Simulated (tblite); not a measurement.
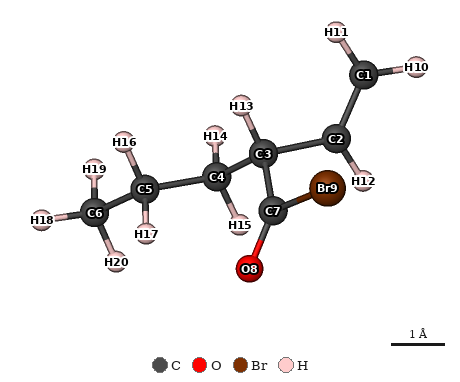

Starting structure of C₇H₁₁BrO. A ball-and-stick model, seen from a free direction.

Level of theory: GFN2-xTB geometry optimisation, gas phase in tblite.

```xyz
20

C    -2.9402   -0.8999    0.6160
C    -2.0606   -0.4174   -0.2615
C    -0.7915    0.2700    0.2258
C     0.4095   -0.4443   -0.2684
C     1.6409    0.2345    0.2577
C     2.9094   -0.4805   -0.2146
C    -0.8515    1.6452   -0.3464
O    -0.0864    2.1285   -1.1367
Br   -2.2840    2.7622    0.2692
H    -3.8345   -1.3880    0.2097
H    -2.8029   -0.7994    1.7024
H    -2.1870   -0.5127   -1.3271
H    -0.7776    0.3000    1.3483
H     0.3866   -1.5352    0.0541
H     0.3763   -0.4539   -1.3865
H     1.6341    0.3066    1.3806
H     1.7219    1.2496   -0.1706
H     3.8149   -0.0162    0.1859
H     2.8297   -1.5264    0.1694
H     2.8878   -0.4121   -1.3103
```

> Predict the outcome.

O8 moves most after the best rigid fit: 0.63 Å. By element the largest moves are O 0.63 Å, Br 0.54 Å, H 0.48 Å, C 0.20 Å. Near-neighbour distances that change, for instance: C7–Br9 1.918 → 1.981 Å, C3–C4 1.482 → 1.533 Å, C4–H14 1.138 → 1.092 Å, C5–H16 1.125 → 1.093 Å. Bond angles that change, for instance: C5–C6–H20 105.2° → 110.5°, H19–C6–H20 113.6° → 108.4°, C3–C7–Br9 116.4° → 111.4°. Among other motions, groups turn about C3–C7 by about 25°. Over 115 geometry steps the energy falls by 0.420 eV. The run took 1.6 s on 1 thread of Arm Neoverse N1, on a shared host.

The structure at the end:

```xyz
20

C    -3.0777   -0.7633    0.5513
C    -2.0471   -0.5193   -0.2355
C    -0.8133    0.2309    0.2082
C     0.4702   -0.4395   -0.2939
C     1.7221    0.2233    0.2774
C     2.9885   -0.4698   -0.2091
C    -0.9741    1.5891   -0.3969
O    -0.6200    2.0002   -1.4431
Br   -2.0571    2.7749    0.7626
H    -3.9405   -1.3010    0.1981
H    -3.1022   -0.4415    1.5793
H    -2.0400   -0.8339   -1.2700
H    -0.8074    0.3100    1.2984
H     0.4459   -1.4907    0.0013
H     0.4981   -0.3931   -1.3846
H     1.6861    0.1894    1.3693
H     1.7470    1.2729   -0.0237
H     3.8689    0.0158    0.2040
H     2.9958   -1.5133    0.0980
H     3.0518   -0.4305   -1.2941
```

The end point in the same view:

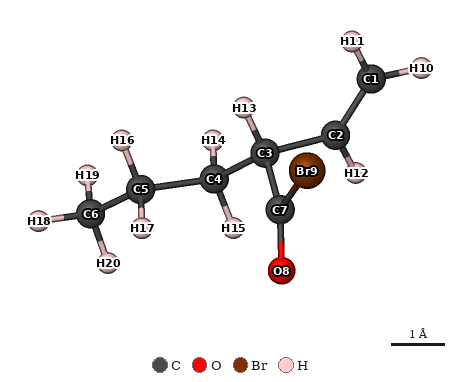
